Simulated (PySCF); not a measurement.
## Run report: C6H7P, excited-state calculation

C6H7P, SMILES Cc1ccpcc1, computed with TDDFT PBE0/def2-SVPD, vertical, gas phase, core orbitals frozen in the response (PySCF 2.14.0).

The geometry comes from this level: GFN2-xTB, normal-mode sample at 600 K. It belongs to a series of runs on one base structure; here: normal-mode sample 3 at 600 K.

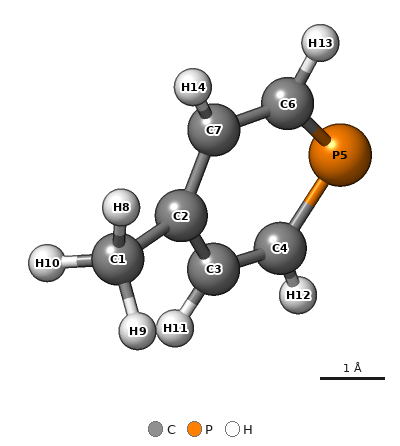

Figure 1. The structure (ball-and-stick view, seen at a tilt; atoms are numbered from 1 in the order of the input).

### The input
```
{"job": {"kind": "uv", "xc": "PBE0", "basis": "def2-SVPD", "nstates": 5, "ntriplets": 2}, "charge": 0, "multiplicity": 1}
C      2.098504    -0.174160     0.293497
C      0.543297     0.047228     0.150249
C     -0.317678    -1.143458     0.298456
C     -1.721055    -1.230349     0.023829
P     -2.695846     0.064985    -0.610721
C     -1.481648     1.323366    -0.626499
C     -0.113649     1.289240    -0.174035
H      2.578328     0.898520    -0.257355
H      2.361711    -1.240482    -0.138632
H      2.407942    -0.264749     1.456898
H      0.245967    -1.988034     0.754863
H     -2.195842    -2.178494     0.144224
H     -1.863733     2.254476    -1.110421
H      0.480273     2.210510    -0.313366
```

The first line tells a small driver script what to run in PySCF; the rest is the geometry in Å.

Launch command:
```bash
OMP_NUM_THREADS=1 python <driver script> task.json out
```

### What the program printed
```
coarse grid: 12480 points
cycle   1  E = -573.3700225344  dE =  4.230e-01  |g| = 2.642e-01  |ddm| = 7.384e+00
cycle   2  E = -573.3608903381  dE =  9.132e-03  |g| = 3.328e-01  |ddm| = 2.187e+00
cycle   3  E = -573.3917251891  dE = -3.083e-02  |g| = 5.155e-02  |ddm| = 8.571e-01
cycle   4  E = -573.3922833239  dE = -5.581e-04  |g| = 2.674e-02  |ddm| = 1.531e-01
cycle   5  E = -573.3924561444  dE = -1.728e-04  |g| = 8.958e-03  |ddm| = 7.872e-02
cycle   6  E = -573.3924851002  dE = -2.896e-05  |g| = 2.195e-03  |ddm| = 2.856e-02
cycle   7  E = -573.3924864900  dE = -1.390e-06  |g| = 4.281e-04  |ddm| = 5.652e-03
final grid: 116784 points
cycle   8  E = -573.4675985305  dE = -2.229e-05  |g| = 7.193e-03  |ddm| = 1.306e-01
cycle   9  E = -573.4675734961  dE =  2.503e-05  |g| = 1.131e-02  |ddm| = 4.253e-02
cycle  10  E = -573.4676136550  dE = -4.016e-05  |g| = 1.265e-03  |ddm| = 2.917e-02
cycle  11  E = -573.4676141441  dE = -4.891e-07  |g| = 3.540e-04  |ddm| = 3.475e-03
cycle  12  E = -573.4676141776  dE = -3.348e-08  |g| = 9.645e-05  |ddm| = 8.968e-04
cycle  13  E = -573.4676141799  dE = -2.349e-09  |g| = 3.306e-05  |ddm| = 2.617e-04
cycle  14  E = -573.4676141802  dE = -2.658e-10  |g| = 1.421e-05  |ddm| = 1.022e-04
```

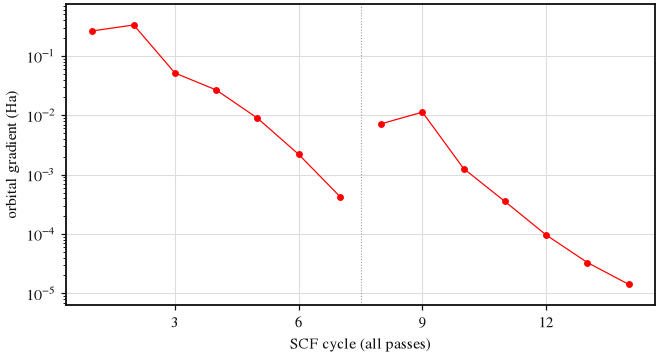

Figure 2. Convergence of the self-consistent field: orbital gradient against the SCF cycle. The dotted line marks the change from a coarse to the final integration grid. The first 7 cycles use a coarse grid, the final grid takes over at cycle 8, and the field converges after 14 cycles in all.

```
converged SCF energy = -573.4676141802

Static polarisability (au): isotropic 102.655, principal 63.809 105.381 138.776

Singlet excitations
state   eV       nm        f      main configurations
  1   4.4268    280.1   0.00539   H->L+1 0.58, H-1->L 0.39
  2   4.7751    259.6   0.13115   H->L 0.78, H-1->L+1 0.09, H-2->L 0.08
  3   5.0928    243.4   0.04248   H-2->L 0.82
  4   5.2850    234.6   0.01009   H-2->L+1 0.91
  5   5.6270    220.3   0.20398   H-1->L 0.47, H->L+1 0.31

Triplet excitations (Tamm-Dancoff, eV): 2.9229 3.7377
```

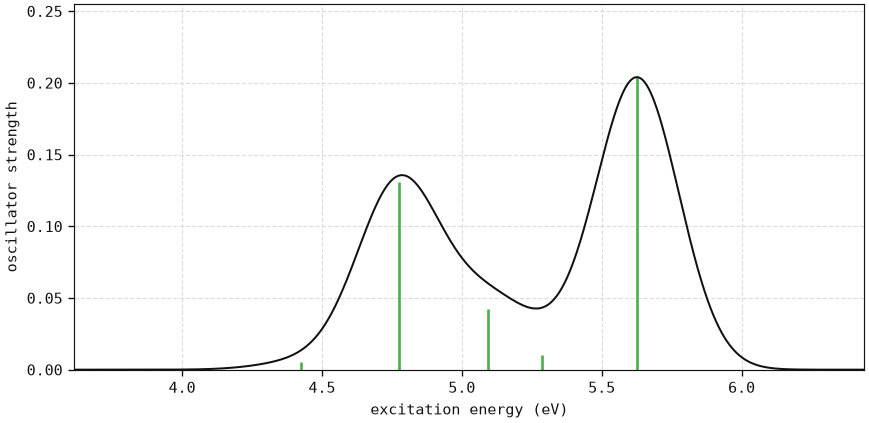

Figure 3. Computed excitations as sticks (degenerate states added up, dark ones marked on the axis), with a Gaussian envelope of 0.35 eV full width at half maximum, scaled to the tallest. Of the 5 states the lowest lies at 4.43 eV (f = 0.005); the strongest line is at 5.63 eV, or 220 nm (f = 0.204).

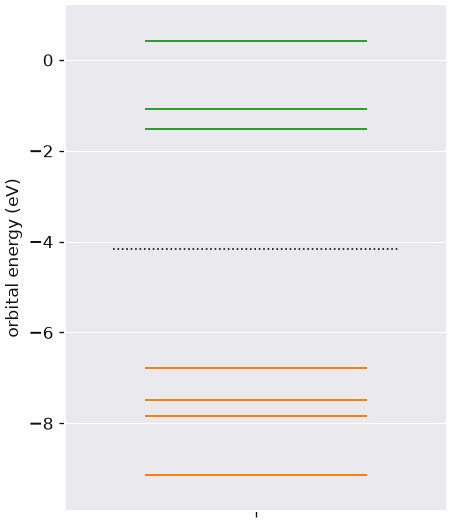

Figure 4. Orbital energies near the frontier; the dotted line parts filled from empty levels, and levels within 0.02 eV of each other stand side by side. Highest filled −6.79 eV, lowest empty −1.51 eV, 5.28 eV apart.

### Summary

```csv
quantity,value
outcome,converged
total energy,−573.467614 hartree
HOMO,−6.79 eV
LUMO,−1.51 eV
dipole moment,2.04 D
mean polarisability,102.66 a.u.
lowest singlet excitation,4.43 eV
hardware,"1 CPU thread, shared host"
wall time,27 s
peak memory,0.83 GiB
```

Hardware: one thread of Arm Neoverse V2. The machine was shared with other jobs.
